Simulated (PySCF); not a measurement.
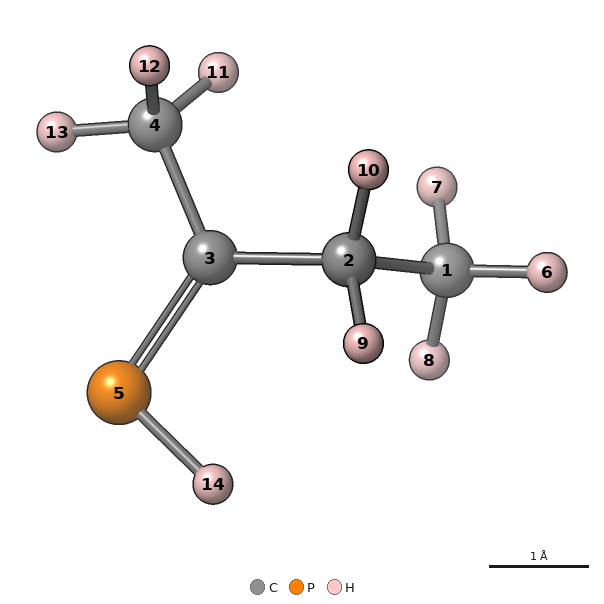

Orthographic view. Atoms fade into the background with distance from the viewer. Geometry: a distorted geometry made from a computed GFN2-xTB structure, not a minimum.

Write a MOL file (V2000) with the atoms in numerical order, bonds sorted by atom number with the orders drawn, and coordinates in the frame of the picture: x right, y up, z towards the viewer, origin at the mean position.

```
C4H9P
                    3D

 14 13  0  0  0  0  0  0  0  0999 V2000
    1.5900   -0.2900   -0.4800 C   0  0  0  0  0  0  0  0  0  0  0  0
    0.6000   -0.1800    0.6700 C   0  0  0  0  0  0  0  0  0  0  0  0
   -0.8100   -0.1600    0.1600 C   0  0  0  0  0  0  0  0  0  0  0  0
   -1.3800    1.2000   -0.1400 C   0  0  0  0  0  0  0  0  0  0  0  0
   -1.7400   -1.5300   -0.1300 P   0  0  0  0  0  0  0  0  0  0  0  0
    2.6100   -0.3100   -0.1000 H   0  0  0  0  0  0  0  0  0  0  0  0
    1.4900    0.5600   -1.1600 H   0  0  0  0  0  0  0  0  0  0  0  0
    1.4100   -1.2000   -1.0500 H   0  0  0  0  0  0  0  0  0  0  0  0
    0.7400   -1.0300    1.3400 H   0  0  0  0  0  0  0  0  0  0  0  0
    0.8000    0.7400    1.2400 H   0  0  0  0  0  0  0  0  0  0  0  0
   -0.7300    1.7300   -0.8500 H   0  0  0  0  0  0  0  0  0  0  0  0
   -1.4300    1.7900    0.7700 H   0  0  0  0  0  0  0  0  0  0  0  0
   -2.3700    1.1200   -0.5700 H   0  0  0  0  0  0  0  0  0  0  0  0
   -0.7900   -2.4600    0.3100 H   0  0  0  0  0  0  0  0  0  0  0  0
  1  2  1  0
  1  6  1  0
  1  7  1  0
  1  8  1  0
  2  3  1  0
  2  9  1  0
  2 10  1  0
  3  4  1  0
  3  5  2  0
  4 11  1  0
  4 12  1  0
  4 13  1  0
  5 14  1  0
M  END
```

Run time: the PBE0/pcSseg-1 NMR shielding run behind this (14 atoms in its input) took 9.4 s (wall time) on one thread of Arm Neoverse V2, with a peak memory of 0.71 GiB. The host was shared with other jobs, which can slow a run.
